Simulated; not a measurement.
B$_{2}$SiH$_{6}$O: geometry relaxation (part 2 of 2)

Continued. System: B$_{2}$SiH$_{6}$O, SMILES BOB[SiH3]. Method: RKS PBE0-D4/def2-TZVP. The geometry: PBE-D4/def2-SVP start.

Geometry of the input (Å):
```
B  -0.8095  1.6829  -1.4290
O  -0.5589  0.9008  -0.3230
B  0.3144  -0.1641  -0.2596
Si 0.4369  -1.2932  1.4297
H  -0.3224  1.3815  -2.5053
H  -1.5258  2.6522  -1.2697
H  1.0206  -0.3978  -1.2332
H  0.3426  -2.7581  1.0790
H  -0.6119  -0.9726  2.4615
H  1.7975  -1.0828  2.0524
```

Trajectory as extended XYZ, continued
```
10
Properties=species:S:1:pos:R:3:forces:R:3 step=6 energy=-11369.89469
B    -0.7898    1.6751   -1.4163    0.0009   0.0005  -0.0072
O    -0.5975    0.8771   -0.3231    0.0092  -0.0244   0.0293
B     0.2770   -0.1743   -0.2652   -0.0118   0.0043  -0.0065
Si    0.4425   -1.2843    1.4262   -0.0005   0.0088  -0.0130
H    -0.1825    1.4517   -2.4252    0.0045   0.0019  -0.0032
H    -1.5716    2.5725   -1.3086   -0.0030   0.0029  -0.0026
H     0.9446   -0.4082   -1.2406   -0.0008  -0.0006   0.0114
H     0.3189   -2.7306    1.0873    0.0014   0.0000  -0.0024
H    -0.5632   -0.9497    2.4696   -0.0051   0.0080  -0.0028
H     1.8047   -1.0805    1.9989    0.0053  -0.0014  -0.0030
10
Properties=species:S:1:pos:R:3:forces:R:3 step=7 energy=-11369.89485
B    -0.7880    1.6752   -1.4151    0.0014   0.0014  -0.0134
O    -0.6063    0.8713   -0.3240    0.0016  -0.0155   0.0093
B     0.2702   -0.1784   -0.2657    0.0044   0.0175  -0.0082
Si    0.4428   -1.2841    1.4263   -0.0036   0.0060  -0.0110
H    -0.1567    1.4678   -2.4140   -0.0120   0.0068   0.0184
H    -1.5844    2.5616   -1.3159    0.0099  -0.0081  -0.0046
H     0.9384   -0.4102   -1.2410   -0.0016  -0.0062   0.0073
H     0.3129   -2.7306    1.0906   -0.0006  -0.0008   0.0032
H    -0.5560   -0.9413    2.4739    0.0007   0.0008  -0.0007
H     1.8102   -1.0826    1.9877   -0.0001  -0.0021  -0.0004
10
Properties=species:S:1:pos:R:3:forces:R:3 step=8 energy=-11369.89490
B    -0.7876    1.6752   -1.4143   -0.0053  -0.0073  -0.0202
O    -0.6087    0.8690   -0.3244    0.0005  -0.0009   0.0100
B     0.2702   -0.1781   -0.2657    0.0005   0.0006  -0.0082
Si    0.4430   -1.2837    1.4255   -0.0013   0.0055  -0.0013
H    -0.1503    1.4728   -2.4103   -0.0071   0.0079   0.0170
H    -1.5893    2.5567   -1.3184    0.0070   0.0002  -0.0007
H     0.9382   -0.4100   -1.2407    0.0057  -0.0029   0.0002
H     0.3092   -2.7302    1.0925   -0.0018  -0.0036  -0.0013
H    -0.5532   -0.9374    2.4742   -0.0015   0.0014   0.0026
H     1.8117   -1.0856    1.9846    0.0033  -0.0009   0.0018
10
Properties=species:S:1:pos:R:3:forces:R:3 step=9 energy=-11369.89493
B    -0.7899    1.6731   -1.4149    0.0134   0.0139  -0.0045
O    -0.6134    0.8643   -0.3263   -0.0095   0.0072  -0.0103
B     0.2703   -0.1782   -0.2672    0.0070  -0.0187   0.0177
Si    0.4435   -1.2828    1.4249   -0.0001   0.0041   0.0024
H    -0.1417    1.4817   -2.4057   -0.0112  -0.0030   0.0103
H    -1.5954    2.5510   -1.3204   -0.0045  -0.0032  -0.0030
H     0.9420   -0.4086   -1.2395    0.0059   0.0026  -0.0117
H     0.3015   -2.7290    1.0948   -0.0021  -0.0067  -0.0045
H    -0.5480   -0.9311    2.4761   -0.0038   0.0032   0.0033
H     1.8143   -1.0917    1.9810    0.0048   0.0006   0.0003
10
Properties=species:S:1:pos:R:3:forces:R:3 step=10 energy=-11369.89497
B    -0.7900    1.6733   -1.4150   -0.0080  -0.0035  -0.0064
O    -0.6158    0.8617   -0.3281   -0.0038   0.0103  -0.0118
B     0.2710   -0.1781   -0.2675    0.0139  -0.0130   0.0285
Si    0.4436   -1.2824    1.4254   -0.0013   0.0028  -0.0041
H    -0.1394    1.4853   -2.4043    0.0015  -0.0005   0.0059
H    -1.6004    2.5466   -1.3225   -0.0008   0.0047   0.0015
H     0.9476   -0.4053   -1.2372    0.0003   0.0026  -0.0124
H     0.2944   -2.7279    1.0945   -0.0010  -0.0066  -0.0020
H    -0.5442   -0.9272    2.4789   -0.0037   0.0033   0.0019
H     1.8164   -1.0972    1.9785    0.0030   0.0000  -0.0011
10
Properties=species:S:1:pos:R:3:forces:R:3 step=11 energy=-11369.89501
B    -0.7907    1.6728   -1.4157   -0.0082  -0.0055  -0.0034
O    -0.6169    0.8610   -0.3290    0.0020   0.0062  -0.0033
B     0.2724   -0.1769   -0.2660    0.0020  -0.0107   0.0126
Si    0.4436   -1.2826    1.4262    0.0016   0.0075  -0.0081
H    -0.1377    1.4868   -2.4036    0.0033  -0.0003   0.0024
H    -1.6034    2.5443   -1.3244   -0.0002   0.0036   0.0015
H     0.9497   -0.4034   -1.2359    0.0014   0.0036  -0.0039
H     0.2905   -2.7274    1.0934   -0.0008  -0.0034   0.0001
H    -0.5424   -0.9253    2.4808   -0.0016   0.0015   0.0012
H     1.8180   -1.1006    1.9769    0.0003  -0.0023   0.0009
10
Properties=species:S:1:pos:R:3:forces:R:3 step=12 energy=-11369.89504
B    -0.7926    1.6714   -1.4167   -0.0056  -0.0042   0.0021
O    -0.6200    0.8581   -0.3309    0.0053   0.0017   0.0008
B     0.2744   -0.1755   -0.2649   -0.0029  -0.0066   0.0024
Si    0.4441   -1.2822    1.4267    0.0031   0.0068  -0.0074
H    -0.1326    1.4919   -2.4009    0.0045  -0.0017  -0.0026
H    -1.6104    2.5384   -1.3278   -0.0012   0.0018   0.0011
H     0.9555   -0.3985   -1.2332    0.0000   0.0044   0.0017
H     0.2809   -2.7261    1.0931   -0.0006   0.0006   0.0010
H    -0.5373   -0.9192    2.4839    0.0006  -0.0001   0.0001
H     1.8213   -1.1095    1.9736   -0.0032  -0.0028   0.0007
10
Properties=species:S:1:pos:R:3:forces:R:3 step=13 energy=-11369.89508
B    -0.7960    1.6687   -1.4183   -0.0014  -0.0016   0.0054
O    -0.6256    0.8527   -0.3341    0.0092  -0.0050   0.0035
B     0.2778   -0.1730   -0.2635   -0.0051   0.0028  -0.0089
Si    0.4451   -1.2813    1.4271    0.0046  -0.0006  -0.0007
H    -0.1232    1.5009   -2.3958    0.0023  -0.0021  -0.0043
H    -1.6238    2.5268   -1.3339   -0.0004  -0.0019  -0.0001
H     0.9667   -0.3888   -1.2282   -0.0035   0.0044   0.0076
H     0.2628   -2.7233    1.0929   -0.0001   0.0084   0.0019
H    -0.5276   -0.9077    2.4889    0.0042  -0.0022  -0.0025
H     1.8271   -1.1263    1.9677   -0.0098  -0.0022  -0.0018
10
Properties=species:S:1:pos:R:3:forces:R:3 step=14 energy=-11369.89510
B    -0.7972    1.6676   -1.4187    0.0001  -0.0003   0.0033
O    -0.6265    0.8517   -0.3345    0.0077  -0.0062   0.0036
B     0.2793   -0.1718   -0.2629   -0.0031   0.0073  -0.0094
Si    0.4454   -1.2809    1.4270    0.0037  -0.0050   0.0026
H    -0.1213    1.5024   -2.3948   -0.0002  -0.0012  -0.0024
H    -1.6280    2.5230   -1.3358    0.0008  -0.0030  -0.0008
H     0.9708   -0.3847   -1.2264   -0.0039   0.0025   0.0074
H     0.2566   -2.7220    1.0922    0.0004   0.0091   0.0019
H    -0.5245   -0.9043    2.4904    0.0042  -0.0018  -0.0033
H     1.8286   -1.1323    1.9664   -0.0098  -0.0015  -0.0029
10
Properties=species:S:1:pos:R:3:forces:R:3 step=15 energy=-11369.89514
B    -0.7999    1.6648   -1.4197   -0.0006  -0.0010  -0.0064
O    -0.6269    0.8508   -0.3345    0.0043  -0.0041   0.0046
B     0.2844   -0.1675   -0.2607   -0.0022   0.0110  -0.0100
Si    0.4463   -1.2798    1.4268    0.0023  -0.0126   0.0103
H    -0.1190    1.5037   -2.3934   -0.0053   0.0029   0.0047
H    -1.6384    2.5133   -1.3406    0.0053  -0.0038  -0.0013
H     0.9811   -0.3741   -1.2216   -0.0009  -0.0008   0.0049
H     0.2410   -2.7182    1.0894    0.0011   0.0092   0.0009
H    -0.5174   -0.8964    2.4934    0.0034  -0.0007  -0.0036
H     1.8319   -1.1478    1.9638   -0.0074  -0.0001  -0.0040
10
Properties=species:S:1:pos:R:3:forces:R:3 step=16 energy=-11369.89513 accepted=F
B    -0.8036    1.6609   -1.4214    0.0231   0.0214   0.0017
O    -0.6261    0.8513   -0.3337   -0.0089  -0.0064  -0.0026
B     0.2890   -0.1632   -0.2585    0.0004   0.0086  -0.0029
Si    0.4468   -1.2792    1.4268    0.0014  -0.0119   0.0096
H    -0.1194    1.5027   -2.3935   -0.0154  -0.0034   0.0039
H    -1.6444    2.5072   -1.3436   -0.0019  -0.0103  -0.0054
H     0.9901   -0.3652   -1.2168    0.0020  -0.0031  -0.0007
H     0.2293   -2.7148    1.0857    0.0010   0.0051   0.0007
H    -0.5123   -0.8911    2.4956    0.0011  -0.0001  -0.0017
H     1.8338   -1.1598    1.9621   -0.0026   0.0000  -0.0025
10
Properties=species:S:1:pos:R:3:forces:R:3 step=17 energy=-11369.89517
B    -0.8008    1.6638   -1.4201   -0.0043  -0.0043  -0.0073
O    -0.6257    0.8520   -0.3336    0.0029   0.0005   0.0025
B     0.2870   -0.1649   -0.2592   -0.0034   0.0039  -0.0039
Si    0.4462   -1.2799    1.4270    0.0020  -0.0045   0.0040
H    -0.1210    1.5018   -2.3944   -0.0021   0.0030   0.0043
H    -1.6410    2.5105   -1.3423    0.0044  -0.0003   0.0003
H     0.9855   -0.3701   -1.2188    0.0014  -0.0002   0.0012
H     0.2360   -2.7167    1.0871    0.0002   0.0037   0.0007
H    -0.5155   -0.8947    2.4945    0.0011  -0.0009  -0.0011
H     1.8324   -1.1530    1.9628   -0.0024  -0.0010  -0.0007
10
Properties=species:S:1:pos:R:3:forces:R:3 step=18 energy=-11369.89518
B    -0.8034    1.6613   -1.4216    0.0005   0.0005  -0.0031
O    -0.6252    0.8528   -0.3331   -0.0022   0.0002  -0.0018
B     0.2908   -0.1608   -0.2569    0.0015   0.0018   0.0038
Si    0.4467   -1.2796    1.4272   -0.0005  -0.0008  -0.0001
H    -0.1227    1.5002   -2.3953   -0.0017   0.0003   0.0022
H    -1.6463    2.5052   -1.3457    0.0008   0.0002   0.0004
H     0.9943   -0.3616   -1.2136    0.0013  -0.0011  -0.0029
H     0.2255   -2.7137    1.0838   -0.0003  -0.0010  -0.0002
H    -0.5108   -0.8907    2.4970   -0.0006  -0.0001   0.0013
H     1.8343   -1.1644    1.9612    0.0013   0.0001   0.0005
10
Properties=species:S:1:pos:R:3:forces:R:3 step=19 energy=-11369.89519
B    -0.8046    1.6603   -1.4224    0.0021   0.0025  -0.0003
O    -0.6254    0.8529   -0.3332   -0.0003   0.0004  -0.0015
B     0.2929   -0.1586   -0.2557   -0.0040  -0.0038   0.0009
Si    0.4469   -1.2794    1.4274    0.0019   0.0012   0.0008
H    -0.1230    1.5000   -2.3955   -0.0015  -0.0007   0.0007
H    -1.6489    2.5029   -1.3474   -0.0003  -0.0005   0.0000
H     0.9978   -0.3583   -1.2117    0.0023   0.0011  -0.0010
H     0.2208   -2.7124    1.0823   -0.0003  -0.0002  -0.0009
H    -0.5086   -0.8891    2.4984   -0.0005   0.0001   0.0007
H     1.8352   -1.1694    1.9605    0.0005  -0.0003   0.0005
```

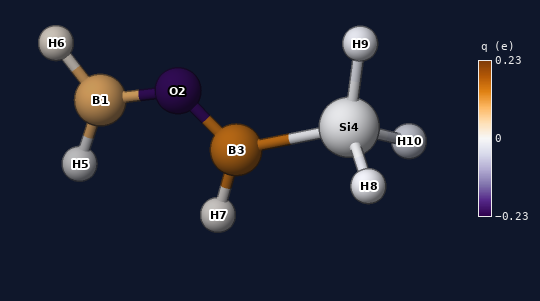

Figure 1. Mulliken charges, as the colour of each atom (ball-and-stick view, seen at a tilt; atoms are numbered from 1 in the order of the input). By element: B +0.09 to +0.15, O −0.22, Si 0.00 and H −0.02 to +0.02 e.

Results in brief

| quantity | value |
| --- | --- |
| outcome | converged |
| total energy | −11369.8952 eV |
| mean-field energy | −11369.7602 eV |
| dispersion energy | −0.1350 eV |
| SCF solution under orbital rotations | stable |
| largest force (length of the vector) at the end | 0.006 eV/Å |
| dipole moment | 0.70 D |
| wall time | 62 s (CPU time 2 min) |
| peak memory | 0.33 GiB |

Hardware used: 2 threads of Arm Neoverse V1. The host was shared, and the program was a development build.
